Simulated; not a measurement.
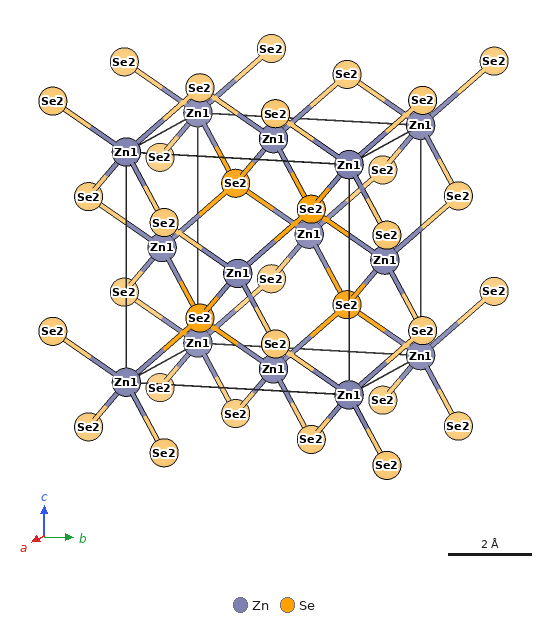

The structure as given in the input (ball-and-stick view of the cell 4 times as large as that of the calculation, set on its symmetry axes, seen slightly off an axis; neighbours outside the cell are drawn fainter; atoms are numbered from 1 in the order of the input). An atom can appear more than once, as a periodic image.

**ZnSe: single-point calculation**

ZnSe (F-43m, 2 atoms in the cell), set up with DFT, r2SCAN, plane waves, PAW.

The structure was built on a prototype by a generator. The geometry comes from this level: r2SCAN.

### Input file
```yaml
crystal:
  lattice:
    - [0.0, 2.8324206805, 2.8324206805]
    - [2.8324206805, 0.0, 2.8324206805]
    - [2.8324206805, 2.8324206805, 0.0]
  atoms:
    - { symbol: Zn, position: [0.0, 0.0, 0.0] }
    - { symbol: Se, position: [0.25, 0.25, 0.25] }
kpoints:
  mp_grid: { grid: [6, 6, 6] }
hamiltonian:
  xc: r2scan
scf:
  occupations: { method: fixed }
  n_extra_bands: 4
  max_iter: 68
output:
  forces: true
  stress: true
  eigenvalues: true
total_charge: 100
```

Machine: 4 threads of Arm Neoverse N1, 112 GiB of memory available, shared host.

Launch command:
```bash
dft run input.yaml --threads 4 --pin off --max-ram 3686MiB --backend cpu --events-out ev --progress --plain --runs-dir out
```

### The program's output
```
Error: inconsistent input (total_charge): 100 leaves -72.000 electrons of the 28 valence electrons — a charged cell must keep at least one electron
```

### What the run reported

- outcome: refused by the program
- space group (tolerance 0.01 Å): F-43m (216)

Some settings of this run were drawn to be unusual or wrong. The program refused the input: “inconsistent input (total_charge): 100 leaves -72.000 electrons of the 28 valence electrons — a charged cell must keep at least one electron”

Run time: the run behind this (2 atoms in its input) lasted 0.18 s of wall time on 4 threads of Arm Neoverse N1. The machine was shared, so the time is rough. The program was a development build.
